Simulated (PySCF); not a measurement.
**Run report: H2O, geometry relaxation**

The run: geometry relaxation of H2O, SMILES O. Method and program: wB97/pc-0, RKS, sfX2C (PySCF 2.14.0).

The atoms were displaced at random from an optimised geometry. Figures and captions count atoms from 1; the log counts them from 0 in places.

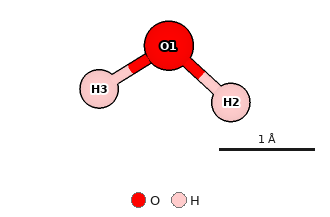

Fig. 1: The input geometry (ball-and-stick view, seen at a tilt; atoms are numbered from 1 in the order of the input).

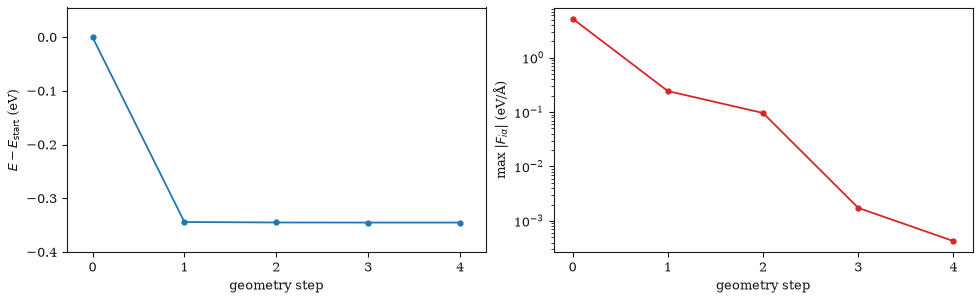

Fig. 2: Progress of the relaxation, step by step (steps are counted from 0).

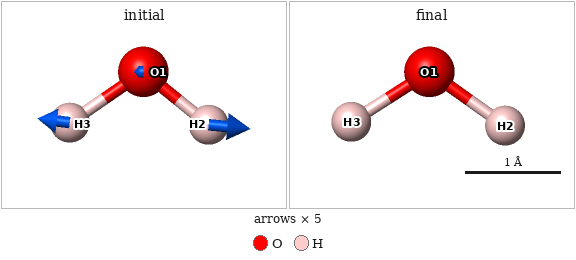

Fig. 3: Before (left) and after (right) the relaxation, at one scale (ball-and-stick view, seen on its broad side). The blue arrows give the displacements, magnified 5 times. After 4 geometry steps the energy has fallen by 0.345 eV. Largest force component: 5.2 eV/Å at the start, 0.00042 eV/Å at the end. The atom that moves furthest after the best rigid fit is H2 (0.089 Å). Largest moves by element: H 0.089 Å, O 0.020 Å. Among the contacts that change: O1–H2 0.887 → 0.978 Å, O1–H3 0.943 → 0.978 Å. Among the angles that change: H2–O1–H3 106.1° → 111.7°. (Atoms are counted from 1 in the order of the input.)

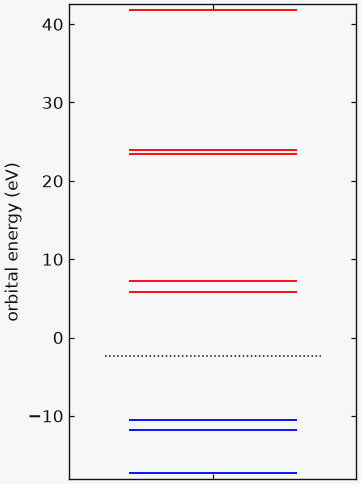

Fig. 4: Orbital energies near the frontier; the dotted line parts filled from empty levels, and levels within 0.02 eV of each other stand side by side. Highest filled −10.52 eV, lowest empty 5.84 eV, 16.36 eV apart.

The input that produced these results follows, with the program's output.

The input (calc.py):
```python
from pyscf import gto, dft
from pyscf.geomopt.geometric_solver import kernel as optimise

mol = gto.M(
    atom='''
O     -0.573972     0.378208    -0.138814
H      0.827211     0.950426     0.580554
H     -0.334379    -1.373725    -0.360448
''',
    verbose=3,
    unit='bohr',
    basis='pc-0',
    max_memory=1860,
)

mf = dft.RKS(mol, xc='wb97')
mf = mf.sfx2c1e()
converged, mol_eq = optimise(mf, maxsteps=100, convergence_set='GAU_TIGHT', coordsys='hdlc')
print('converged:', converged)
print(mol_eq.tostring())

mf.reset(mol_eq)
mol = mol_eq
mf.kernel()
e_final = mf.e_tot
print(f'total energy: {e_final:.8f} hartree')
mf.analyze()
```

Command:
```bash
OMP_NUM_THREADS=1 python calc.py
```

What the program printed:
```
#|     Arguments passed to driver run_optimizer():      |#
convergence_set           GAU_TIGHT
coordsys                  hdlc
customengine              <pyscf.geomopt.geometric_solver.PySCFEngine object>
maxiter                   100
----------------------------------------------------------
Custom engine selected.
Bonds will be generated from interatomic distances less than 1.20 times sum of covalent radii
9 internal coordinates being used (instead of 9 Cartesians)
Internal coordinate system (atoms numbered from 1):
Distance 1-2
Distance 1-3
Angle 2-1-3
Cartesian-X 1
Cartesian-X 2
Cartesian-X 3
Cartesian-Y 1
Cartesian-Y 2
Cartesian-Y 3
Cartesian-Z 1
Cartesian-Z 2
Cartesian-Z 3
<class 'geometric.internal.Distance'> : 2
<class 'geometric.internal.Angle'> : 1
<class 'geometric.internal.CartesianX'> : 3
<class 'geometric.internal.CartesianY'> : 3
<class 'geometric.internal.CartesianZ'> : 3
> ===== Optimization Info: ====
> Job type: Energy minimization
> Maximum number of optimization cycles: 100
> Initial / maximum trust radius (Angstrom): 0.100 / 0.300
> Convergence Criteria:
> Will converge when all 5 criteria are reached:
>  |Delta-E| < 1.00e-06
>  RMS-Grad  < 1.00e-05
>  Max-Grad  < 1.50e-05
>  RMS-Disp  < 4.00e-05
>  Max-Disp  < 6.00e-05
> === End Optimization Info ===

Geometry optimization cycle 1
Cartesian coordinates (Angstrom)
 Atom        New coordinates             dX        dY        dZ
   O  -0.303733   0.200139  -0.073457    0.000000  0.000000  0.000000
   H   0.437741   0.502944   0.307216    0.000000  0.000000  0.000000
   H  -0.176946  -0.726944  -0.190741    0.000000  0.000000  0.000000
converged SCF energy = -76.1859905358332
--------------- sfX2C1eRKS_Scanner gradients ---------------
         x                y                z
0 O     0.0933536179     0.0167116077     0.0439284777
1 H    -0.1016350420    -0.0591134602    -0.0554634762
2 H     0.0082849119     0.0424094466     0.0115242786
----------------------------------------------
cycle 1: E = -76.1859905358  dE = -76.186  norm(grad) = 0.172697
Step    0 : Gradient = 9.971e-02/1.300e-01 (rms/max) Energy = -76.1859905358
Hessian Eigenvalues: 5.00000e-02 5.00000e-02 5.00000e-02 ... 1.08692e-01 3.94371e-01 5.10093e-01

Geometry optimization cycle 2
Cartesian coordinates (Angstrom)
 Atom        New coordinates             dX        dY        dZ
   O  -0.306686   0.180607  -0.078283   -0.002953 -0.019532 -0.004826
   H   0.478847   0.576742   0.338978    0.041106  0.073798  0.031763
   H  -0.215136  -0.781290  -0.217564   -0.038190 -0.054346 -0.026823
converged SCF energy = -76.1986337408132
--------------- sfX2C1eRKS_Scanner gradients ---------------
         x                y                z
0 O     0.0047388046    -0.0006042377     0.0019529755
1 H    -0.0035202432    -0.0003968989    -0.0016179055
2 H    -0.0012244095     0.0010000681    -0.0003513583
----------------------------------------------
cycle 2: E = -76.1986337408  dE = -0.0126432  norm(grad) = 0.00666525
Step    1 : Displace = 6.755e-02/9.026e-02 (rms/max) Trust = 1.000e-01 (=) Grad = 3.848e-03/5.161e-03 (rms/max) E (change) = -76.1986337408 (-1.264e-02) Quality = 0.938
Hessian Eigenvalues: 4.99999e-02 5.00000e-02 5.00000e-02 ... 1.11626e-01 3.88339e-01 4.96554e-01

Geometry optimization cycle 3
Cartesian coordinates (Angstrom)
 Atom        New coordinates             dX        dY        dZ
   O  -0.309957   0.181851  -0.079414   -0.003271  0.001245 -0.001131
   H   0.479737   0.575018   0.339098    0.000889 -0.001724  0.000120
   H  -0.212691  -0.780799  -0.216378    0.002445  0.000491  0.001187
converged SCF energy = -76.1986655516066
--------------- sfX2C1eRKS_Scanner gradients ---------------
         x                y                z
0 O     0.0018721413    -0.0004396183     0.0007290683
1 H    -0.0013714590    -0.0001429707    -0.0006313385
2 H    -0.0005038388     0.0005822827    -0.0001145625
----------------------------------------------
cycle 3: E = -76.1986655516  dE = -3.18108e-05  norm(grad) = 0.00267127
Step    2 : Displace = 2.861e-03/3.681e-03 (rms/max) Trust = 1.414e-01 (+) Grad = 1.542e-03/2.057e-03 (rms/max) E (change) = -76.1986655516 (-3.181e-05) Quality = 1.400
Hessian Eigenvalues: 4.99103e-02 5.00000e-02 5.00000e-02 ... 8.52590e-02 3.25426e-01 4.66370e-01

Geometry optimization cycle 4
Cartesian coordinates (Angstrom)
 Atom        New coordinates             dX        dY        dZ
   O  -0.312116   0.182796  -0.080049   -0.002159  0.000945 -0.000635
   H   0.480361   0.573886   0.339251    0.000624 -0.001132  0.000153
   H  -0.211100  -0.780607  -0.215595    0.001592  0.000192  0.000782
converged SCF energy = -76.198671677508
--------------- sfX2C1eRKS_Scanner gradients ---------------
         x                y                z
0 O    -0.0000031351    -0.0000270196    -0.0000145213
1 H     0.0000008075    -0.0000065648    -0.0000061613
2 H     0.0000009818     0.0000337489     0.0000036187
----------------------------------------------
cycle 4: E = -76.1986716775  dE = -6.1259e-06  norm(grad) = 4.67495e-05
Step    3 : Displace = 1.887e-03/2.470e-03 (rms/max) Trust = 2.000e-01 (+) Grad = 2.699e-05/3.396e-05 (rms/max) E (change) = -76.1986716775 (-6.126e-06) Quality = 0.998
Hessian Eigenvalues: 4.98549e-02 5.00000e-02 5.00000e-02 ... 8.61545e-02 3.21691e-01 4.67905e-01

Geometry optimization cycle 5
Cartesian coordinates (Angstrom)
 Atom        New coordinates             dX        dY        dZ
   O  -0.312110   0.182796  -0.079961    0.000007 -0.000001  0.000088
   H   0.480371   0.573907   0.339315    0.000010  0.000020  0.000064
   H  -0.211102  -0.780629  -0.215568   -0.000002 -0.000022  0.000028
converged SCF energy = -76.1986716785104
--------------- sfX2C1eRKS_Scanner gradients ---------------
         x                y                z
0 O     0.0000003221    -0.0000029479    -0.0000082691
1 H    -0.0000006167    -0.0000009238    -0.0000057913
2 H    -0.0000010556     0.0000040286    -0.0000029987
----------------------------------------------
cycle 5: E = -76.1986716785  dE = -1.00248e-09  norm(grad) = 1.17593e-05
Step    4 : Displace = 2.354e-05/3.118e-05 (rms/max) Trust = 2.828e-01 (+) Grad = 6.789e-06/8.785e-06 (rms/max) E (change) = -76.1986716785 (-1.002e-09) Quality = 0.434
Hessian Eigenvalues: 4.98549e-02 5.00000e-02 5.00000e-02 ... 8.61545e-02 3.21691e-01 4.67905e-01
Converged! =D

converged: True
O          -0.31210974        0.18279569       -0.07996083
H           0.48037058        0.57390672        0.33931467
H          -0.21110162       -0.78062879       -0.21556752
converged SCF energy = -76.1986716785155
total energy: -76.19867168 hartree
**** MO energy ****
MO #1   energy= -19.0024370296023  occ= 2
MO #2   energy= -1.11206617168108  occ= 2
MO #3   energy= -0.636194510524035 occ= 2
MO #4   energy= -0.43362988942701  occ= 2
MO #5   energy= -0.386594782427832 occ= 2
MO #6   energy= 0.214439756613164  occ= 0
MO #7   energy= 0.265438297235651  occ= 0
MO #8   energy= 0.861279931092555  occ= 0
MO #9   energy= 0.877638586561818  occ= 0
MO #10  energy= 1.5349270664875    occ= 0
MO #11  energy= 1.57444035699499   occ= 0
MO #12  energy= 1.72955639425504   occ= 0
MO #13  energy= 72.4651716290038   occ= 0
 ** Mulliken atomic charges  **
charge of    0O =     -0.55011
charge of    1H =      0.27505
charge of    2H =      0.27505
Dipole moment(X, Y, Z, Debye):  1.90376, -1.21942,  0.60442
```

Trajectory as extended XYZ (Å, eV, eV/Å), 5 frames, from step=0 to step=4:
```
3
Properties=species:S:1:pos:R:3:forces:R:3 step=0 energy=-2073.12642
O    -0.3037    0.2001   -0.0735   -4.8004  -0.8593  -2.2589
H     0.4377    0.5029    0.3072    5.2263   3.0397   2.8520
H    -0.1769   -0.7269   -0.1907   -0.4260  -2.1808  -0.5926
3
Properties=species:S:1:pos:R:3:forces:R:3 step=1 energy=-2073.47045
O    -0.3067    0.1806   -0.0783   -0.2437   0.0311  -0.1004
H     0.4788    0.5767    0.3390    0.1810   0.0204   0.0832
H    -0.2151   -0.7813   -0.2176    0.0630  -0.0514   0.0181
3
Properties=species:S:1:pos:R:3:forces:R:3 step=2 energy=-2073.47132
O    -0.3100    0.1819   -0.0794   -0.0963   0.0226  -0.0375
H     0.4797    0.5750    0.3391    0.0705   0.0074   0.0325
H    -0.2127   -0.7808   -0.2164    0.0259  -0.0299   0.0059
3
Properties=species:S:1:pos:R:3:forces:R:3 step=3 energy=-2073.47149
O    -0.3121    0.1828   -0.0800    0.0002   0.0014   0.0007
H     0.4804    0.5739    0.3393    0.0000   0.0003   0.0003
H    -0.2111   -0.7806   -0.2156   -0.0001  -0.0017  -0.0002
3
Properties=species:S:1:pos:R:3:forces:R:3 step=4 energy=-2073.47149
O    -0.3121    0.1828   -0.0800    0.0000   0.0002   0.0004
H     0.4804    0.5739    0.3393    0.0000   0.0000   0.0003
H    -0.2111   -0.7806   -0.2156    0.0001  -0.0002   0.0002
```

Key numbers:

| quantity | value |
| --- | --- |
| outcome | converged |
| total energy | −76.198672 hartree |
| basis functions | 13 |
| HOMO | −10.52 eV |
| LUMO | 5.84 eV |
| dipole moment | 2.34 D |
| hardware | 1 thread of Intel Xeon @ 2.50GHz (Skylake/Cascade Lake), 64 GiB of memory available, shared host |
| wall time | 4.2 s |
| peak memory | 0.18 GiB |
